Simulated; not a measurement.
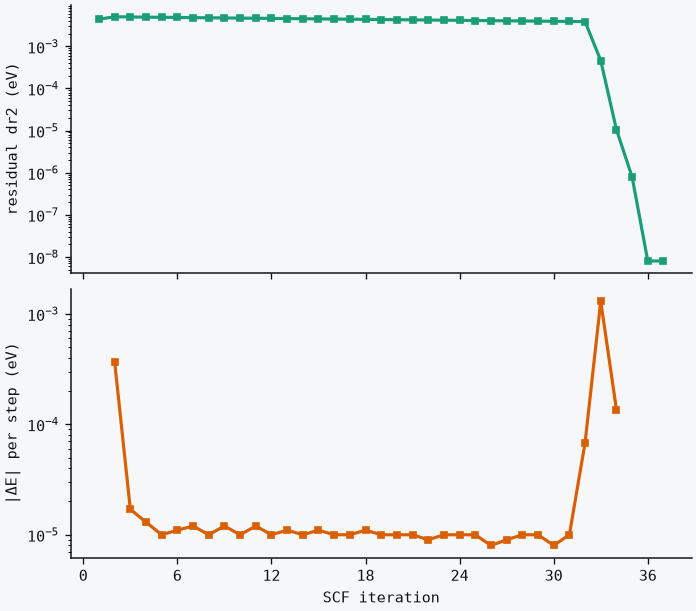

The plot shows the SCF iterations of a calculation: density residual dr2, step-to-step change of the Harris–Foulkes energy. Energy differences below 3 × 10⁻⁶ eV aren't drawn. The starting density is a sum of atomic densities corrected by a trained network.

Si2Ge (6 atoms in the cell), run with an electronic-structure code.

```
crystal:
  lattice:
    - [3.5673804627, 0.0, 0.0]
    - [-1.7836902313, 3.0894421057, 0.0]
    - [0.0, 0.0, 9.7139173888]
  atoms:
    - { symbol: Si, position: [0.3333333333, 0.6666666667, 0.7277520818] }
    - { symbol: Si, position: [0.3333333333, 0.6666666667, 0.414099398] }
    - { symbol: Si, position: [0.6666666667, 0.3333333333, 0.2722479182] }
    - { symbol: Si, position: [0.6666666667, 0.3333333333, 0.585900602] }
    - { symbol: Ge, position: [0.3333333333, 0.6666666667, 0.1010185076] }
    - { symbol: Ge, position: [0.6666666667, 0.3333333333, 0.8989814924] }
basis:
  ecutwfc: 420
kpoints:
  mp_grid: { grid: [12, 12, 4] }
hamiltonian:
  xc: pbe
scf:
  occupations: { method: gaussian, width: 0.1 }
  mixing: { algorithm: anderson, beta: 0.005, ndim: 1 }
  max_iter: 60
output:
  forces: true
  eigenvalues: true
  stress: true
```

Command:
```bash
dft run input.yaml --threads 1 --pin off --max-ram 2560MiB --backend cpu --events-out ev --progress --plain --runs-dir out
```

### Did the calculation converge?

The run converged; it took 37 iterations. Up to iteration 32 density mixing fails to converge: the residual only creeps down, by about 0.9 % a step, and is still near 4 × 10⁻³. After iteration 32 the program gave up density mixing and went on by direct minimisation of the free energy, which closed the SCF.

### What is the residual at the start and at the end?

It starts near 4 × 10⁻³ and ends near 8 × 10⁻⁹ eV.

### Is anything amiss with this input?

The input holds an odd setting (mixing far too weak). The SCF closed; whether the result suffers can't be told from this run alone.

Run time: the run behind this (6 atoms in its input) took 34 s of wall time on one thread of Intel Xeon 6975P-C (Granite Rapids), with a peak memory of 0.72 GiB. The host was shared, so the time is rough. The program was a development build.
